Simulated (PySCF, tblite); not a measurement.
**C3H6F3GeP: geometry, infrared bands and NMR shifts**

What infrared bands and NMR shifts should C3H6F3GeP (`C=C[P]([GeH3])C(F)(F)F`) show?

Computed with tblite 0.8.0 and PySCF 2.14.0, with density-fitted response routines of our own, on a single molecule in the gas phase. Atoms count from 0, in the outputs and in this text.

## 1. The starting structure

14 atoms, charge 0, multiplicity 1; geometry from: force field or distance geometry start.

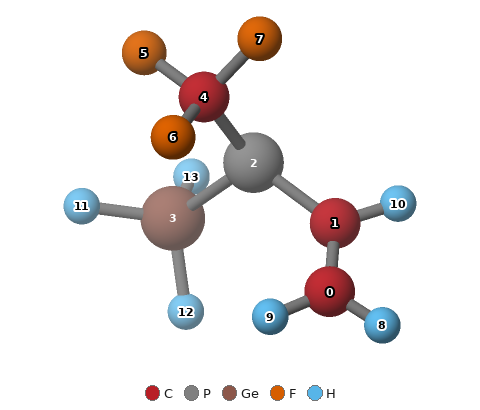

As it starts; carbon red, phosphorus grey, germanium brown, fluorine orange, hydrogen blue, atoms numbered; sticks join atoms by distance.

## 2. Geometry optimisation with GFN2-xTB

The job: settings as JSON, then the geometry in Å.

```
{"job": {"kind": "relax", "xc": "GFN2-xTB", "basis": "xTB"}, "charge": 0, "multiplicity": 1}
C      0.322900    -1.373300     1.894100
C      0.819400    -1.242000     0.668300
P      0.383800    -0.010900    -0.537800
Ge    -1.708100    -0.085700    -1.355400
C      1.101900     1.648600    -0.296400
F      0.682600     2.448500    -1.356600
F      0.805900     2.218800     0.913300
F      2.498200     1.575000    -0.420000
H      0.641800    -2.149400     2.578500
H     -0.452300    -0.691700     2.248100
H      1.594300    -1.988600     0.409400
H     -2.380000     1.302700    -1.372500
H     -2.664400    -1.035700    -0.566800
H     -1.646800    -0.616900    -2.828400
```

The run is started by

```sh
$ OMP_NUM_THREADS=1 python probes_run.py task.json out
```

The driver reads the jobs from task.json and runs them one after another.

Log:

```text
step      E/eV     max force
  0    -763.01901    2.839
  1    -763.33093    2.456
  2    -763.59212    1.937
  3    -763.70723    1.347
  4    -763.81634    0.822
  5    -763.84599    0.660
  6    -763.90413    0.557
  7    -763.92943    0.511
  8    -763.96512    0.427
  9    -763.99161    0.451
 10    -764.03074    0.685
 11    -764.07142    0.827
 12    -764.11245    0.630
 13    -764.15062    0.550
 14    -764.18720    0.547
 15    -764.22490    0.661
 16    -764.26326    0.691
 17    -764.29301    0.439
 18    -764.31314    0.328
 19    -764.32857    0.336
 20    -764.34570    0.426
 21    -764.36296    0.498
 22    -764.37868    0.442
 23    -764.39345    0.310
 24    -764.40292    0.242
 25    -764.40837    0.251
 26    -764.41323    0.173
 27    -764.41719    0.165
 28    -764.42029    0.135
 29    -764.42259    0.158
 30    -764.42447    0.123
 31    -764.42642    0.120
 32    -764.42840    0.125
 33    -764.43029    0.131
 34    -764.43205    0.124
 35    -764.43365    0.099
 36    -764.43526    0.104
 37    -764.43703    0.098
 38    -764.43894    0.110
 39    -764.44092    0.112
 40    -764.44286    0.115
 41    -764.44462    0.105
 42    -764.44628    0.093
 43    -764.44788    0.099
 44    -764.44942    0.101
 45    -764.45084    0.102
 46    -764.45198    0.085
 47    -764.45288    0.067
 48    -764.45369    0.086
 49    -764.45434    0.087
 50    -764.45478    0.053
 51    -764.45505    0.039
 52    -764.45525    0.040
 53    -764.45545    0.049
 54    -764.45570    0.049
 55    -764.45590    0.034
 56    -764.45607    0.027
 57    -764.45621    0.023
 58    -764.45635    0.037
 59    -764.45649    0.037
 60    -764.45661    0.030
 61    -764.45672    0.033
 62    -764.45685    0.032
 63    -764.45702    0.038
 64    -764.45721    0.042
 65    -764.45742    0.034
 66    -764.45763    0.042
 67    -764.45785    0.038
 68    -764.45809    0.039
 69    -764.45830    0.034
 70    -764.45845    0.026
 71    -764.45856    0.025
 72    -764.45867    0.027
 73    -764.45881    0.032
 74    -764.45892    0.026
 75    -764.45901    0.023
 76    -764.45907    0.018
 77    -764.45912    0.019
 78    -764.45917    0.016
 79    -764.45921    0.020
 80    -764.45929    0.027
 81    -764.45944    0.039
 82    -764.45977    0.063
 83    -764.46034    0.082
 84    -764.46108    0.078
 85    -764.46174    0.053
 86    -764.46221    0.053
 87    -764.46270    0.066
 88    -764.46351    0.112
 89    -764.46498    0.113
 90    -764.46856    0.167
 91    -764.46805    0.202
 92    -764.47222    0.138
 93    -764.47447    0.146
 94    -764.47769    0.137
 95    -764.48114    0.174
 96    -764.48540    0.180
 97    -764.48910    0.198
 98    -764.49550    0.205
 99    -764.50153    0.212
100    -764.48197    0.467
101    -764.50768    0.189
102    -764.50962    0.156
103    -764.51165    0.110
104    -764.51314    0.103
105    -764.51410    0.095
106    -764.51496    0.075
107    -764.51550    0.146
108    -764.51630    0.111
109    -764.51792    0.084
110    -764.51971    0.113
111    -764.52082    0.140
112    -764.52250    0.130
113    -764.52475    0.168
114    -764.52966    0.176
115    -764.53415    0.249
116    -764.53909    0.253
117    -764.51643    0.616
118    -764.54416    0.392
119    -764.53701    0.303
120    -764.54771    0.112
121    -764.53286    0.803
122    -764.55047    0.080
123    -764.55209    0.092
124    -764.54845    0.477
125    -764.55556    0.102
126    -764.55682    0.086
127    -764.55782    0.233
128    -764.55944    0.096
129    -764.56020    0.070
130    -764.56216    0.122
131    -764.56277    0.062
132    -764.56318    0.047
133    -764.56338    0.047
134    -764.56354    0.031
135    -764.56366    0.042
136    -764.56375    0.029
137    -764.56393    0.035
138    -764.56431    0.054
139    -764.56465    0.046
140    -764.56508    0.055
141    -764.56567    0.064
142    -764.56640    0.066
143    -764.56700    0.049
144    -764.56743    0.048
145    -764.56780    0.047
146    -764.56806    0.042
147    -764.56832    0.044
148    -764.56857    0.047
149    -764.56879    0.043
150    -764.56903    0.040
151    -764.56928    0.037
152    -764.56949    0.028
153    -764.56963    0.022
154    -764.56972    0.024
155    -764.56980    0.026
156    -764.56989    0.033
157    -764.57000    0.033
158    -764.57010    0.022
159    -764.57014    0.017
160    -764.57018    0.011
161    -764.57020    0.014
162    -764.57023    0.013
163    -764.57025    0.009
```

The steps of the relaxation: (not every step is listed)

| step | energy from step 0 (eV) | largest force (eV/Å) |
| --- | --- | --- |
| 0 | 0.0000 | 2.8395 |
| 1 | -0.3119 | 2.4559 |
| 2 | -0.5731 | 1.9370 |
| 3 | -0.6882 | 1.3475 |
| 4 | -0.7973 | 0.8221 |
| 5 | -0.8270 | 0.6602 |
| 6 | -0.8851 | 0.5566 |
| 7 | -0.9104 | 0.5114 |
| 8 | -0.9461 | 0.4268 |
| 23 | -1.3744 | 0.3104 |
| 38 | -1.4199 | 0.1099 |
| 53 | -1.4364 | 0.0489 |
| 68 | -1.4391 | 0.0387 |
| 83 | -1.4413 | 0.0818 |
| 98 | -1.4765 | 0.2050 |
| 113 | -1.5057 | 0.1684 |
| 128 | -1.5404 | 0.0959 |
| 143 | -1.5480 | 0.0491 |
| 158 | -1.5511 | 0.0220 |
| 159 | -1.5511 | 0.0170 |
| 160 | -1.5512 | 0.0112 |
| 161 | -1.5512 | 0.0139 |
| 162 | -1.5512 | 0.0134 |
| 163 | -1.5512 | 0.0088 |

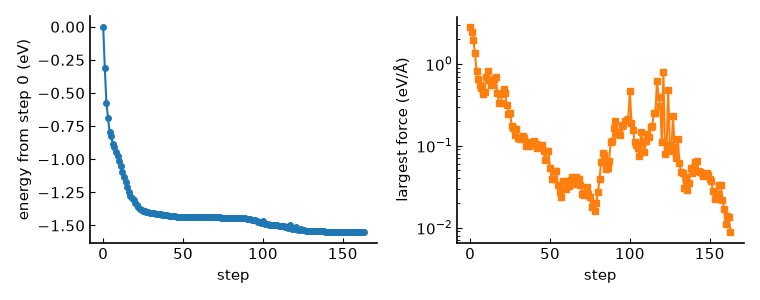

Energy and force, step by step.

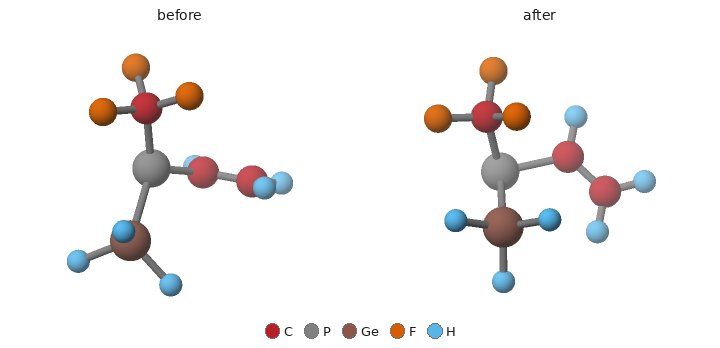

The geometry before (left) and after (right).

Close pairs (by a distance rule), those that changed most:

| bond | before (Å) | after (Å) | change (Å) |
| --- | --- | --- | --- |
| P2–Ge3 | 2.247 | 2.319 | +0.072 |
| Ge3–H13 | 1.567 | 1.495 | -0.072 |
| C4–F7 | 1.404 | 1.338 | -0.066 |
| Ge3–H12 | 1.562 | 1.501 | -0.061 |
| C4–F5 | 1.393 | 1.340 | -0.052 |
| P2–C4 | 1.824 | 1.869 | +0.045 |
| Ge3–H11 | 1.543 | 1.498 | -0.045 |
| C1–P2 | 1.778 | 1.815 | +0.037 |

The final coordinates are the input of the step that follows.

## 3. Infrared spectrum with GFN2-xTB

The job: settings as JSON, then the geometry in Å.

```
{"job": {"kind": "ir", "xc": "GFN2-xTB", "basis": "xTB"}, "charge": 0, "multiplicity": 1}
C      0.042509    -1.512448     1.698151
C      0.880544    -0.832182     0.932201
P      0.654616    -0.577109    -0.850557
Ge    -1.572441     0.066167    -0.926061
C      1.165859     1.220673    -0.831479
F      1.019655     1.765267    -2.047490
F      0.433714     1.984794     0.007986
F      2.443766     1.387406    -0.472045
H      0.255552    -1.705293     2.736976
H     -0.891226    -1.899653     1.316604
H      1.829272    -0.474190     1.317507
H     -2.060492     0.662263     0.358581
H     -2.422818    -1.133010    -1.226701
H     -1.779188     1.046843    -2.035842
```

Log:

```text
mode    cm-1     km/mol
  1      44.5      0.02
  2      70.0      0.26
  3     103.5      2.75
  4     110.4      1.01
  5     135.7      0.19
  6     163.5      2.43
  7     237.5      2.30
  8     279.2      2.05
  9     320.1      2.37
 10     372.0     16.75
 11     418.8     41.43
 12     457.3     18.72
 13     462.7     33.57
 14     477.5      4.30
 15     489.1      9.24
 16     571.9      4.96
 17     672.4     20.39
 18     712.8     11.01
 19     732.8    496.75
 20     840.8    103.92
 21     858.8    102.63
 22     890.1     15.52
 23     988.3     15.39
 24     999.1     42.58
 25    1011.0    213.55
 26    1055.5    219.13
 27    1088.9    224.83
 28    1233.4     13.83
 29    1386.0      2.45
 30    1648.4      2.41
 31    1952.1     67.28
 32    2041.4    393.44
 33    2062.6    329.55
 34    3016.8      2.37
 35    3063.2     13.29
 36    3107.8     21.86
```

Which atoms move in the most intense modes:

| cm⁻¹ | km/mol | atoms |
| --- | --- | --- |
| 733 | 496.8 | H13 34 %, H11 33 %, H12 27 % |
| 841 | 103.9 | H11 41 %, H13 41 %, H12 16 % |
| 859 | 102.6 | H12 53 %, H13 23 %, H11 22 % |
| 1011 | 213.6 | C4 59 %, F6 17 % |
| 1056 | 219.1 | C4 71 %, F5 16 %, F7 12 % |
| 1089 | 224.8 | C4 69 %, F7 16 %, F5 10 % |
| 2041 | 393.4 | H12 52 %, H11 45 % |
| 2063 | 329.6 | H13 76 %, H11 16 % |

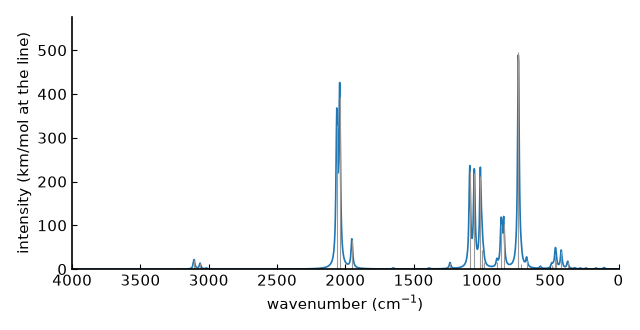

The infrared spectrum from these modes, unscaled. Lines are broadened to a width of 14 cm⁻¹ (Lorentzian).

## 4. Nuclear shieldings: PBE0/pcSseg-1

The job, as its differences from that of step 3:

```diff
@@ -1,2 +1,2 @@
-{"job": {"kind": "ir", "xc": "GFN2-xTB", "basis": "xTB"}, "charge": 0, "multiplicity": 1}
+{"job": {"kind": "nmr", "xc": "PBE0", "basis": "pcSseg-1"}, "charge": 0, "multiplicity": 1}
 C      0.042509    -1.512448     1.698151
```

Level: GIAO PBE0/pcSseg-1 NMR shielding, non-relativistic, gas phase.

Log:

```text
coarse grid: 60104 points
cycle   1  E = -2834.5291855623  dE =  4.335e-01  |g| = 1.207e+00  |ddm| = 3.550e+00
cycle   2  E = -2834.3467673411  dE =  1.824e-01  |g| = 1.589e+00  |ddm| = 1.348e+00
cycle   3  E = -2834.6963384423  dE = -3.496e-01  |g| = 1.684e-01  |ddm| = 9.117e-01
cycle   4  E = -2834.7003150206  dE = -3.977e-03  |g| = 7.297e-02  |ddm| = 1.530e-01
cycle   5  E = -2834.7010301854  dE = -7.152e-04  |g| = 1.815e-02  |ddm| = 5.909e-02
cycle   6  E = -2834.7011099360  dE = -7.975e-05  |g| = 5.211e-03  |ddm| = 1.836e-02
cycle   7  E = -2834.7011155686  dE = -5.633e-06  |g| = 9.304e-04  |ddm| = 4.558e-03
final grid: 125632 points
cycle   8  E = -2834.7011574574  dE = -4.695e-08  |g| = 1.074e-03  |ddm| = 2.794e-03
cycle   9  E = -2834.7011572351  dE =  2.223e-07  |g| = 1.540e-03  |ddm| = 2.126e-03
cycle  10  E = -2834.7011576916  dE = -4.565e-07  |g| = 2.029e-04  |ddm| = 1.180e-03
cycle  11  E = -2834.7011577021  dE = -1.052e-08  |g| = 4.390e-05  |ddm| = 2.244e-04
cycle  12  E = -2834.7011577024  dE = -3.433e-10  |g| = 4.948e-06  |ddm| = 3.475e-05
converged SCF energy = -2834.7011577024

GIAO shielding tensors (ppm)
atom      isotropic    diamagn.    paramagn.     s11        s22        s33       span
  0 C       51.379     254.872    -203.493    -69.981     59.728    164.389    234.370
  1 C       44.406     262.704    -218.298    -67.981     40.615    160.583    228.564
  2 P      380.757     966.797    -586.040    297.624    354.608    490.040    192.415
  3 Ge    1556.336    2757.401   -1201.066   1421.493   1571.111   1676.403    254.911
  4 C       43.851     248.637    -204.786     30.813     42.918     57.823     27.010
  5 F      239.478     473.341    -233.863    153.668    241.562    323.205    169.538
  6 F      218.690     478.196    -259.506    129.325    210.678    316.066    186.741
  7 F      242.018     473.713    -231.695    152.823    247.660    325.571    172.748
  8 H       25.377      29.026      -3.649     21.692     24.566     29.873      8.181
  9 H       25.823      31.935      -6.112     21.007     24.847     31.616     10.609
 10 H       24.687      31.217      -6.530     21.832     23.381     28.847      7.016
 11 H       27.759      30.023      -2.264     21.413     23.299     38.565     17.152
 12 H       27.759      29.659      -1.901     21.312     22.117     39.847     18.535
 13 H       27.524      29.406      -1.883     20.286     23.513     38.771     18.484
```

Run time: 1.9 min. Hardware: 1 thread, shared host.

Shifts follow as δ = σ(reference) − σ, with reference shieldings (ppm) from runs at the same level and on the same kind of geometry: 1H TMS 31.72, 13C TMS 186.9, 19F CFCl3 170.9, 31P H3PO4 318.4, 73Ge GeMe4 1331. The references are single molecules in the gas phase, so shifts against H2O, NH3, PH3, H3PO4 or CFCl3 are not on the usual liquid scales and can be off by tens of ppm. Atoms listed in one row are averaged.

| atoms | environment | σ (ppm) | δ (ppm) |
| --- | --- | --- | --- |
| C4 | CF3 carbon | 43.9 | 143.1 |
| C1 | alkene CH | 44.4 | 142.5 |
| C0 | terminal =CH2 carbon | 51.4 | 135.5 |
| H10 | hydrogen on an alkene CH | 24.69 | 7.03 |
| H8 | hydrogen on a terminal =CH2 carbon | 25.38 | 6.34 |
| H9 | hydrogen on a terminal =CH2 carbon | 25.82 | 5.89 |
| H11, H12, H13 | hydrogen on a germanium bonded to P | 27.68 | 4.04 |
| P2 | phosphorus bonded to 2 C, Ge | 380.8 | -62.4 |
| Ge3 | germanium bonded to P, 3 H | 1556 | -225 |
| F5, F6, F7 | fluorine of a CF3 group | 233.4 | -62.4 |

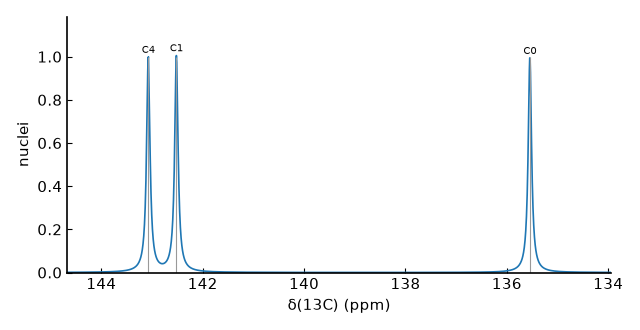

13C lines at the computed shifts, without couplings. Lines are broadened to a width of 0.08 ppm (Lorentzian).

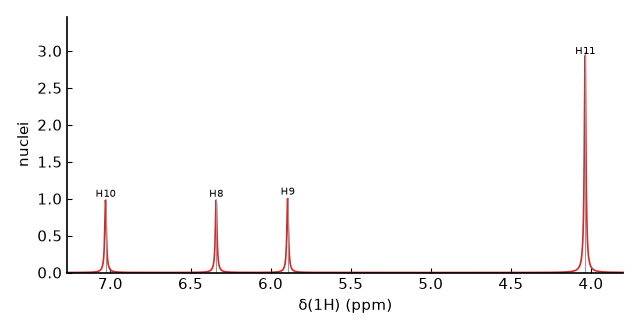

1H lines at the computed shifts, without couplings. Lines are broadened to a width of 0.01 ppm (Lorentzian).

The run also stored atomic charges by several schemes (e):

| atoms | Mulliken | IAO | Hirshfeld | ESP fit |
| --- | --- | --- | --- | --- |
| C0 | -0.14 | -0.30 | -0.09 | -0.48 |
| C1 | -0.41 | -0.34 | -0.10 | 0.08 |
| P2 | 0.17 | 0.26 | 0.06 | -0.20 |
| Ge3 | 0.03 | 0.31 | 0.24 | 0.32 |
| C4 | 0.63 | 0.62 | 0.20 | 0.39 |
| F5, F6, F7 | -0.27 | -0.28 | -0.09 | -0.15 |

Hirshfeld charges:

C0 -0.09; C1 -0.10; P2 0.06; Ge3 0.24; C4 0.20; F5 -0.09; F6 -0.09; F7 -0.09; H8 0.06; H9 0.05; H10 0.05; H11 -0.06; H12 -0.07; H13 -0.06

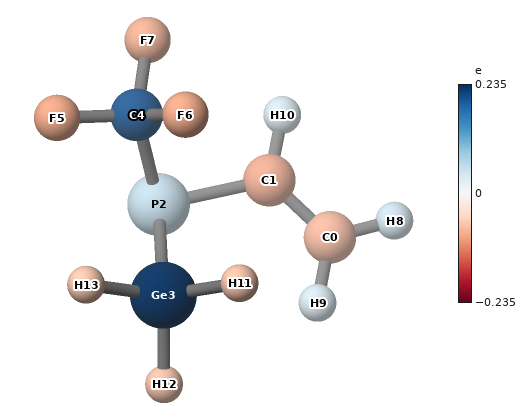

Hirshfeld charges, as colours on the atoms.

Mayer bond orders: C0–C1 1.95, C1–P2 0.91, P2–Ge3 0.88, P2–C4 0.90, C4–F5 0.98, C4–F6 0.94, C4–F7 0.98.

Orbitals, density, ELF and potential are computed afterwards from the orbital file.

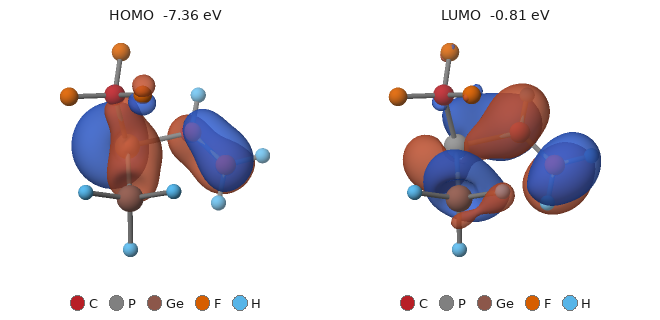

PBE0/pcSseg-1 orbitals near the gap, drawn at the value that encloses 70 % of each; the two colours are the two signs.

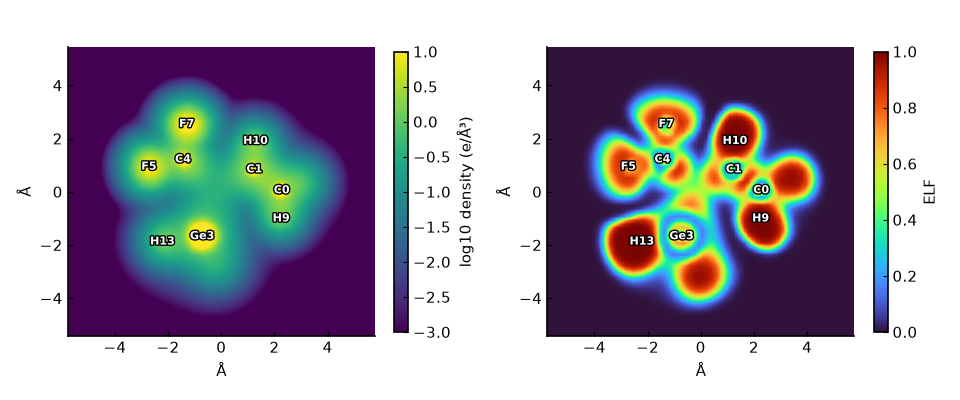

Density (left) and ELF (right) in a plane through or near 9 of the atoms.

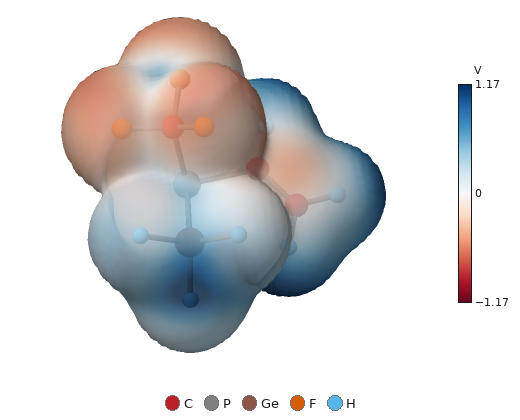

Electrostatic potential on the surface of density 0.002 e/bohr³; red is low, blue high. It runs from -0.56 V near P2 to 1.17 V near H9.

## 5. Results

| quantity | value |
| --- | --- |
| strongest single infrared mode (GFN2-xTB) | 733 cm⁻¹, 497 km/mol |
| zero-point energy (GFN2-xTB) | 48.7 kcal/mol |
| 13C shifts against TMS (PBE0/pcSseg-1) | 143.1, 142.5, 135.5 ppm |
| 1H shifts against TMS (PBE0/pcSseg-1, means over atoms taken as alike) | 7.03, 6.34, 5.89, 4.04 ppm |
| 31P shifts against H3PO4 (PBE0/pcSseg-1) | -62.4 ppm |
| 73Ge shifts against GeMe4 (PBE0/pcSseg-1) | -225 ppm |
| 19F shifts against CFCl3 (PBE0/pcSseg-1, means over atoms taken as alike) | -62.4 ppm |
| surface potential, least and greatest | -0.56 V and 1.17 V |

In words: Over 163 steps the energy fell by 1.551 eV; of the close pairs, P2–Ge3 changed most, 2.247 to 2.319 Å. No mode is imaginary among the 36: a minimum at this level. The strongest single mode, at 733 cm⁻¹, is spread over several atoms, H13, H11, H12 among them. Unscaled tight-binding wavenumbers are off by several per cent, some by more. Its intensities can rank the bands wrongly. H10 (hydrogen on an alkene CH) lies farthest downfield among hydrogen, at 7.03 ppm; olefinic region. At PBE0/pcSseg-1: The widest tensor belongs to Ge3: span 255 ppm, with a paramagnetic part of -1201 ppm. At PBE0/pcSseg-1, counted by nearest atom on the grid, the HOMO lies on P2 45 %; C0 19 %, the LUMO on C0, C1 about 23 % each; P2 14 %. Spin-orbit coupling is left out, which matters for shieldings and couplings at and beside the heavy atoms.
